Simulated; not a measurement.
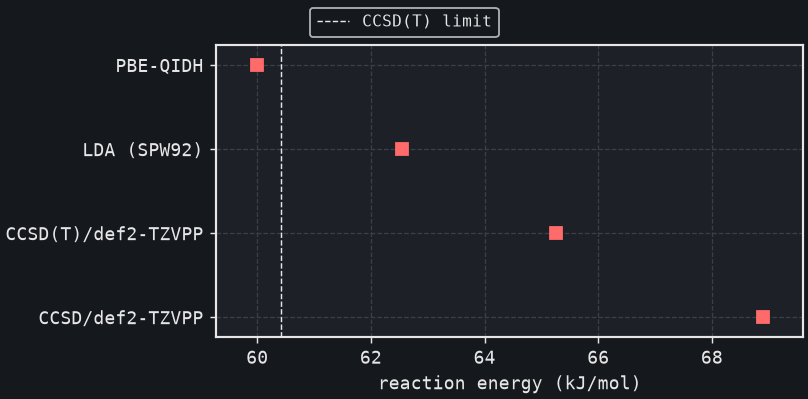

Electronic reaction energy of CH₉BOSi₂ (CBO[SiH2][SiH3]) + H₂Te ([TeH2]) → CH₅BTe (CB[TeH]) + Si₂H₆O (O[SiH2][SiH3]) (SMILES in brackets) at several levels (functionals in def2-TZVPP unless a basis is named), isolated molecules at PBE0-D4 triple-zeta geometries, minima by their frequencies, no zero-point or thermal terms. The line is frozen-core CCSD(T) at the basis limit (MP2 extrapolated from triple and quadruple zeta, plus CCSD(T) less MP2 in a smaller set). PBE-QIDH holds a correlation term that converges slowly with the basis, so part of the distance to the limit is basis error. No dispersion term is added to PBE-QIDH. The distance of CCSD(T)/def2-TZVPP and CCSD/def2-TZVPP to the limit includes basis error. Core potentials past Kr. The limit lies 4.8 kJ/mol from CCSD(T)/def2-TZVPP, so the line itself is uncertain by a part of that.

What do zero-point energy and temperature add?

Zero-point change 9.2 kJ/mol; at 298.15 K and 1 bar the CCSD(T) limit plus thermal terms gives an enthalpy of reaction of 67.7 and a free energy of 66.2 kJ/mol (harmonic PBE0-D4 modes, ideal gas).

Which level comes closest to the line (CCSD(T) limit), and which misses most?

Closest PBE-QIDH (60.0 kJ/mol), against 60.4 kJ/mol; farthest CCSD/def2-TZVPP (68.9 kJ/mol).

Known limits of this run: outer-core shells are correlated without core-valence functions, which makes the correlated values less sure; spin-orbit coupling is left out, and with Te it can shift these values; one conformer of each flexible molecule.
